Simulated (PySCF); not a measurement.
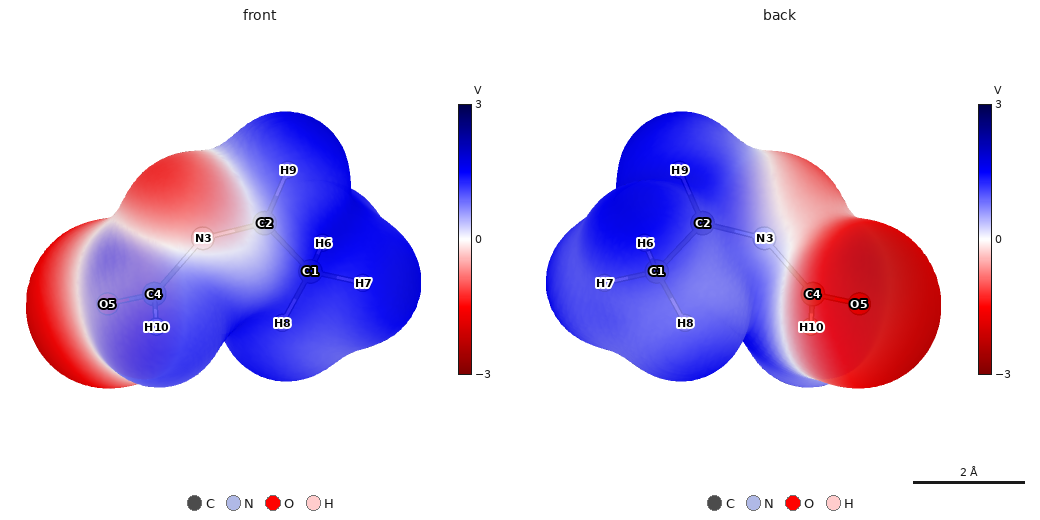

The picture shows: C3H5NO. The molecular electrostatic potential painted on the density surface at 0.004 e/bohr³, seen from the front and from behind; the colour scale runs from red (negative) to blue (positive).

Geometry: GFN2-xTB.

The calculation used PBE0/pcSseg-1, SCF density, gas phase, non-relativistic (PySCF).

Input file:

```
{"job": {"kind": "nmr", "xc": "PBE0", "basis": "pcSseg-1"}, "charge": 0, "multiplicity": 1}
C     -1.249961    -0.535329    -0.009238
C     -0.460109     0.646497     0.430978
N      0.763085     0.830257     0.251141
C      1.799577     0.164339    -0.285123
O      2.493353    -0.653427     0.260559
H     -1.736064    -0.982063     0.856987
H     -2.032755    -0.217806    -0.697172
H     -0.613923    -1.274188    -0.490614
H     -1.006071     1.436561     0.941555
H      2.051751     0.589813    -1.281602
```

Launched as:

```sh
OMP_NUM_THREADS=1 python probes_run.py task.json out
```

Question: Which sites attract a positive test charge, and which a negative one?

Answer: A positive charge is drawn to the negative regions and a negative charge to the positive ones. The most negative region (about −2.1 V) lies over O5, the most positive (about +1.7 V) over C1, C2, H7 and H9. O5 is a likely acceptor of a hydrogen bond.

The PBE0/pcSseg-1 NMR shielding run behind this (10 atoms in its input) took 45 s of wall time on one thread of Intel Xeon at 2.5 GHz, with a peak memory of 0.49 GiB. The host was shared with other jobs.
